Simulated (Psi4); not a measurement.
## Run report: SiH4O, excited-state calculation

SiH4O, computed with TDDFT (revPBE)/cc-pVDZ, RKS (Psi4 1.11).

The geometry comes from this level: PBE0-D4/def2-TZVP.

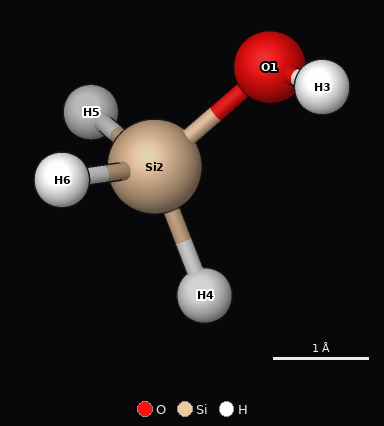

Figure 1. The structure as given in the input (ball-and-stick view, seen at a tilt; atoms are numbered from 1 in the order of the input). Bond lengths as drawn: H–O 0.96 Å, H–Si 1.48 to 1.49 Å and O–Si 1.65 Å.

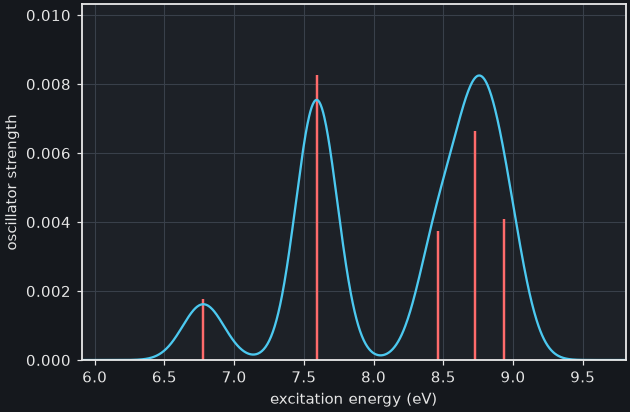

Figure 2. Computed excitations as sticks (degenerate states added up, dark ones marked on the axis), with a Gaussian envelope of 0.35 eV full width at half maximum, scaled to the tallest. Of the 5 states the lowest lies at 6.78 eV (f = 0.002); the strongest line is at 7.59 eV, or 163 nm (f = 0.008).

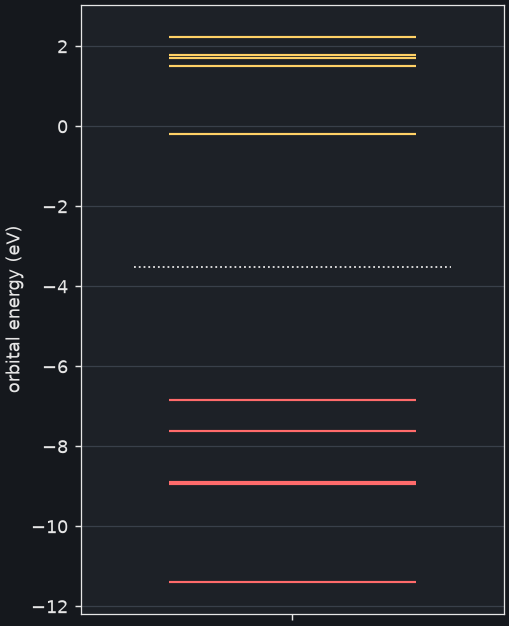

Figure 3. Orbital energies near the frontier; the dotted line parts filled from empty levels, and levels within 0.02 eV of each other stand side by side. Highest filled −6.85 eV, lowest empty −0.20 eV, 6.65 eV apart.

The input that produced these results follows, with the program's output.

The input (h4osi.py):
```python
import psi4

psi4.set_memory(1600000000)
psi4.set_num_threads(1)
psi4.core.set_output_file('psi4.out', False)

with open('h4osi.xyz') as f:
    atoms = ''.join(f.readlines()[2:])
m = psi4.geometry('0 1\n' + atoms + 'symmetry c1')

psi4.set_options({
    'basis': 'cc-pVDZ',
    'scf_type': 'direct',
    'tdscf_states': 5,
    'tdscf_tda': False,
})

e_tot = psi4.energy("TD-REVPBE")
print(f'total energy {e_tot:.8f} hartree = {e_tot * 27.211386:.5f} eV')
```

File h4osi.xyz:
```
6
H4OSi
O      0.636700    -1.030300     0.419000
Si    -0.035700     0.346500    -0.187000
H      0.069100    -1.629200     0.904700
H     -1.128300     0.045700    -1.152800
H      1.060500     1.064900    -0.875600
H     -0.602300     1.202400     0.891700
```

Command:
```bash
python h4osi.py
```

What the program printed:
```
=> Loading Basis Set <=

    Name: CC-PVDZ
    Role: ORBITAL
    Keyword: BASIS

         ---------------------------------------------------------
                                   SCF
                              RKS Reference
                        1 Threads,   1525 MiB Core
         ---------------------------------------------------------

  ==> Geometry <==

    Molecular point group: c1
    Full point group: C1

    Geometry (in Angstrom), charge = 0, multiplicity = 1:

       Center              X                  Y                   Z               Mass
    ------------   -----------------  -----------------  -----------------  -----------------
         O            0.457972467024    -0.903299879419     0.393244007307    15.994914619570
         SI          -0.214427532976     0.473500120581    -0.212755992693    27.976926534650
         H           -0.109627532976    -1.502199879419     0.878944007307     1.007825032230
         H           -1.307027532976     0.172700120581    -1.178555992693     1.007825032230
         H            0.881772467024     1.191900120581    -0.901355992693     1.007825032230
         H           -0.781027532976     1.329400120581     0.865944007307     1.007825032230

  Running in c1 symmetry.

  Rotational constants: A =      2.56742  B =      0.46235  C =      0.45332 [cm^-1]
  Rotational constants: A =  76969.40954  B =  13860.85813  C =  13590.24550 [MHz]
  Nuclear repulsion =   64.754891777503488

  Charge       = 0
  Multiplicity = 1
  Electrons    = 26
  Nalpha       = 13
  Nbeta        = 13

  ==> Algorithm <==

  SCF Algorithm Type is DIRECT.
  DIIS enabled.
  MOM disabled.
  Fractional occupation disabled.
  Guess Type is SAD.
  Energy threshold   = 1.00e-06
  Density threshold  = 1.00e-06
  Integral threshold = 1.00e-12

  ==> Primary Basis <==

  Basis Set: CC-PVDZ
    Blend: CC-PVDZ
    Number of shells: 26
    Number of basis functions: 52
    Number of Cartesian functions: 54
    Spherical Harmonics?: true
    Max angular momentum: 2

  ==> DFT Potential <==

   => LibXC <=

    Version 7.1.2

   => Composite Functional: REVPBE <=

    revPBE GGA Exchange-Correlation Functional

    Deriv               =              1
    GGA                 =           TRUE
    Meta                =          FALSE

    Exchange Hybrid     =          FALSE
    MP2 Hybrid          =          FALSE

   => Exchange Functionals <=

    1.0000   XC_GGA_X_PBE_R

   => Correlation Functionals <=

    1.0000     XC_GGA_C_PBE

   => LibXC Density Thresholds  <==

    XC_GGA_C_PBE:  1.00E-12
    XC_GGA_X_PBE_R:  1.00E-15

   => Molecular Quadrature <=

    Radial Scheme          =       TREUTLER
    Pruning Scheme         =           NONE
    Nuclear Scheme         =       TREUTLER

    Blocking Scheme        =         OCTREE
    BS radius alpha        =              1
    Pruning alpha          =              1
    Radial Points          =             75
    Spherical Points       =            302
    Total Points           =         130704
    Total Blocks           =           1047
    Max Points             =            256
    Max Functions          =             52
    Weights Tolerance      =       1.00E-15

   => Loading Basis Set <=

    Name: (CC-PVDZ AUX)
    Role: JKFIT
    Keyword: DF_BASIS_SCF

  Starting with a DF guess...

  ==> Integral Setup <==

  DFHelper Memory: AOs need 0.007 GiB; user supplied 0.930 GiB.
  SCF_SUBTYPE=INCORE selected. In-core MEM_DF algorithm will be used.
  Using in-core AOs.

  ==> MemDFJK: Density-Fitted J/K Matrices <==

    J tasked:                   Yes
    K tasked:                    No
    wK tasked:                   No
    Memory [MiB]:               951
    Algorithm:                 Core
    Schwarz Cutoff:           1E-12
    Mask sparsity (%):       0.0000
    Fitting Condition:        1E-10

   => Auxiliary Basis Set <=

  Basis Set: (CC-PVDZ AUX)
    Blend: CC-PVDZ-JKFIT
    Number of shells: 96
    Number of basis functions: 274
    Number of Cartesian functions: 311
    Spherical Harmonics?: true
    Max angular momentum: 3

  Cached 100.0% of DFT collocation blocks in 0.188 [GiB].

  Minimum eigenvalue in the overlap matrix is 1.5371297689E-02.
  Reciprocal condition number of the overlap matrix is 3.8502194853E-03.
    Using symmetric orthogonalization.

  ==> Pre-Iterations <==

  SCF Guess: Superposition of Atomic Densities via on-the-fly atomic UHF (no occupation information).

   -------------------------
    Irrep   Nso     Nmo
   -------------------------
     A         52      52
   -------------------------
    Total      52      52
   -------------------------

  ==> Iterations <==

                           Total Energy        Delta E     RMS |[F,P]|

   @DF-RKS iter SAD:  -366.67576050335111   -3.66676e+02   0.00000e+00
   @DF-RKS iter   1:  -366.86223815358312   -1.86478e-01   1.30410e-02 DIIS/ADIIS
   @DF-RKS iter   2:  -366.11350212132874    7.48736e-01   2.82412e-02 DIIS/ADIIS
   @DF-RKS iter   3:  -367.04103744077059   -9.27535e-01   1.93416e-03 DIIS/ADIIS
   @DF-RKS iter   4:  -367.04746777912203   -6.43034e-03   7.35892e-04 DIIS/ADIIS
   @DF-RKS iter   5:  -367.04832629996775   -8.58521e-04   1.35204e-04 DIIS/ADIIS
   @DF-RKS iter   6:  -367.04835753219930   -3.12322e-05   2.22423e-05 DIIS
   @DF-RKS iter   7:  -367.04835809520705   -5.63008e-07   3.81945e-06 DIIS
   @DF-RKS iter   8:  -367.04835811831174   -2.31047e-08   4.06579e-07 DIIS

  DF guess converged.

  ==> DirectJK: Integral-Direct J/K Matrices <==

    J tasked:                  Yes
    K tasked:                   No
    wK tasked:                  No
    Integrals threads:           1
    Screening Type:           CSAM
    Screening Cutoff:        1E-12
    Incremental Fock:           No

   @RKS iter   9:  -367.04832138021828   -3.67048e+02   2.58825e-06 DIIS
   @RKS iter  10:  -367.04832139180792   -1.15896e-08   5.11236e-07 DIIS
  Energy and wave function converged.

  ==> Post-Iterations <==

   Electrons on quadrature grid:
      Ntotal   =   26.0000054625 ; deviation = 5.462e-06

    Orbital Energies [Eh]
    ---------------------

    Doubly Occupied:

       1A    -65.457379     2A    -18.776459     3A     -5.078712
       4A     -3.486394     5A     -3.483451     6A     -3.483287
       7A     -0.918706     8A     -0.512987     9A     -0.418893
      10A     -0.329030    11A     -0.327116    12A     -0.280218
      13A     -0.251834

    Virtual:

      14A     -0.007331    15A      0.055308    16A      0.063129
      17A      0.065231    18A      0.082458    19A      0.245460
      20A      0.246612    21A      0.302427    22A      0.337739
      23A      0.338909    24A      0.349049    25A      0.405030
      26A      0.411163    27A      0.514161    28A      0.586351
      29A      0.745695    30A      0.804694    31A      0.817194
      32A      0.953295    33A      0.975703    34A      1.081113
      35A      1.174485    36A      1.237705    37A      1.285682
      38A      1.397490    39A      1.398680    40A      1.461314
      41A      1.563230    42A      1.624438    43A      1.766860
      44A      1.821253    45A      1.909598    46A      1.931313
      47A      2.068938    48A      2.611026    49A      2.740550
      50A      2.826776    51A      2.965965    52A      3.527785

    Final Occupation by Irrep:
              A
    DOCC [    13 ]
    NA   [    13 ]
    NB   [    13 ]

  @RKS Final Energy:  -367.04832139180792

   => Energetics <=

    Nuclear Repulsion Energy =             64.7548917775034880
    One-Electron Energy =                -635.8617601100128240
    Two-Electron Energy =                 235.0037392196480255
    DFT Exchange-Correlation Energy =     -30.9451922789466671
    Empirical Dispersion Energy =           0.0000000000000000
    VV10 Nonlocal Energy =                  0.0000000000000000
    Total Energy =                       -367.0483213918079173

Computation Completed

Properties will be evaluated at   0.000000,   0.000000,   0.000000 [a0]

Properties computed using the SCF density matrix

 Multipole Moments:

 ------------------------------------------------------------------------------------
     Multipole            Electronic (a.u.)      Nuclear  (a.u.)        Total (a.u.)
 ------------------------------------------------------------------------------------

 L = 1.  Multiply by 2.5417464519 to convert [e a0] to [Debye]
 Dipole X            :          0.8421200           -1.2360998           -0.3939798
 Dipole Y            :         -1.3462075            1.1232591           -0.2229484
 Dipole Z            :          0.5448213           -0.3168236            0.2279977
 Magnitude           :                                                    0.5068619

 ------------------------------------------------------------------------------------

	total time  =          4 seconds =       0.07 minutes

******************************************************************************************
**********                               WARNING                                **********
**********       The names of excited state variables changed between 1.5       **********
**********     and 1.6. For a quick solution, remove the symmetry specifier     **********
**********   from the variable name. For full details, see 'Notes on Psivars'   **********
**********                        in the documentation.                         **********
******************************************************************************************

         ---------------------------------------------------------
                         TDSCF excitation energies
         ---------------------------------------------------------

  ==> Options <==

     Residual threshold  : 1.0000e-04
     Initial guess       : denominators
     Reference           : RHF
     Solver type         : RPA (Hamiltonian)

  ==> Requested Excitations <==

      5 singlet states with A symmetry

  ==> Seeking the lowest 5 singlet states with A symmetry

                        Generalized Hamiltonian Solver

  ==> Options <==

    Max number of iterations        = 60
    Eigenvector tolerance           = 1.0000e-04
    Max number of expansion vectors = 1000

  => Iterations <=
                              Max[D[value]]     Max[|R|]   # vectors
  HamiltonianSolver iter   1:   3.30969e-01  9.23853e-02     20
  HamiltonianSolver iter   2:   2.49175e-03  4.09316e-02     25
  HamiltonianSolver iter   3:   2.30145e-04  1.68825e-02     35
  HamiltonianSolver iter   4:   2.98038e-05  7.15757e-03     45
  HamiltonianSolver iter   5:   4.97813e-06  2.67118e-03     55
  HamiltonianSolver iter   6:   6.36981e-07  8.78191e-04     65
  HamiltonianSolver iter   7:   7.18107e-08  3.36398e-04     73
  HamiltonianSolver iter   8:   7.28556e-09  1.26165e-04     75
  HamiltonianSolver iter   9:   7.78672e-10  8.73306e-05     77      Converged

******************************************************************************************
**********                               WARNING                                **********
**********  Length-gauge rotatory strengths are **NOT** gauge-origin invariant  **********
******************************************************************************************

                                    Excitation Energy         Total Energy        Oscillator Strength             Rotatory Strength
     #   Sym: GS->ES (Trans)        au              eV              au          au (length)    au (velocity)    au (length)    au (velocity)
    ---- -------------------- --------------- --------------- --------------- --------------- --------------- --------------- ---------------
     1        A->A (1 A)       0.24913         6.77916        -366.79919       0.0018          0.0134          0.0000          0.0000
     2        A->A (1 A)       0.27899         7.59170        -366.76933       0.0082          0.0157          0.0000          0.0000
     3        A->A (1 A)       0.31103         8.46363        -366.73729       0.0037          0.0026         -0.0001         -0.0001
     4        A->A (1 A)       0.32070         8.72671        -366.72762       0.0066          0.0121          0.0000          0.0000
     5        A->A (1 A)       0.32836         8.93520        -366.71996       0.0041          0.0089         -0.0000         -0.0000

Contributing excitations and de-excitations
Only contributions with abs(coeff) > 1.00e-01 will be printed:

Excited State    1 (1 A):   0.24913 au   182.89 nm f = 0.0018
  Sums of squares: Xssq =  1.000359e+00; Yssq =  3.593143e-04; Xssq - Yssq =  1.000000e+00
     13a  ->  14a     0.998886 (99.777%)

Excited State    2 (1 A):   0.27899 au   163.32 nm f = 0.0082
  Sums of squares: Xssq =  1.000675e+00; Yssq =  6.746062e-04; Xssq - Yssq =  1.000000e+00
     12a  ->  14a    -0.992423 (98.490%)

Excited State    3 (1 A):   0.31103 au   146.49 nm f = 0.0037
  Sums of squares: Xssq =  1.000267e+00; Yssq =  2.668128e-04; Xssq - Yssq =  1.000000e+00
     12a  ->  17a    -0.102583 ( 1.052%)
     13a  ->  15a     0.951277 (90.493%)
     13a  ->  16a     0.264558 ( 6.999%)

Excited State    4 (1 A):   0.32070 au   142.07 nm f = 0.0066
  Sums of squares: Xssq =  1.000401e+00; Yssq =  4.010549e-04; Xssq - Yssq =  1.000000e+00
     11a  ->  14a     0.526032 (27.671%)
     12a  ->  17a    -0.130756 ( 1.710%)
     13a  ->  15a     0.227515 ( 5.176%)
     13a  ->  16a    -0.783649 (61.411%)
     13a  ->  18a    -0.175239 ( 3.071%)

Excited State    5 (1 A):   0.32836 au   138.76 nm f = 0.0041
  Sums of squares: Xssq =  1.000657e+00; Yssq =  6.568042e-04; Xssq - Yssq =  1.000000e+00
     10a  ->  14a     0.733485 (53.800%)
     12a  ->  15a     0.131840 ( 1.738%)
     13a  ->  17a    -0.656497 (43.099%)

******************************************************************************************
**********                               WARNING                                **********
**********       The names of excited state variables changed between 1.5       **********
**********     and 1.6. For a quick solution, remove the symmetry specifier     **********
**********   from the variable name. For full details, see 'Notes on Psivars'   **********
**********                        in the documentation.                         **********
******************************************************************************************
```

Standard output:
```
total energy -367.04832139 hartree = -9987.89355 eV
```

Results in brief:

```json
{"quantity": "outcome", "value": "converged"}
{"quantity": "total energy", "value": "−367.048321 hartree"}
{"quantity": "basis functions", "value": "52"}
{"quantity": "HOMO", "value": "−6.85 eV"}
{"quantity": "LUMO", "value": "−0.20 eV"}
{"quantity": "dipole moment", "value": "1.29 D"}
{"quantity": "lowest excitation", "value": "6.78 eV"}
{"quantity": "hardware", "value": "1 thread of Intel Xeon (Granite Rapids), 12 GiB of memory available, shared host"}
{"quantity": "wall time", "value": "17 s"}
{"quantity": "peak memory", "value": "0.47 GiB"}
```
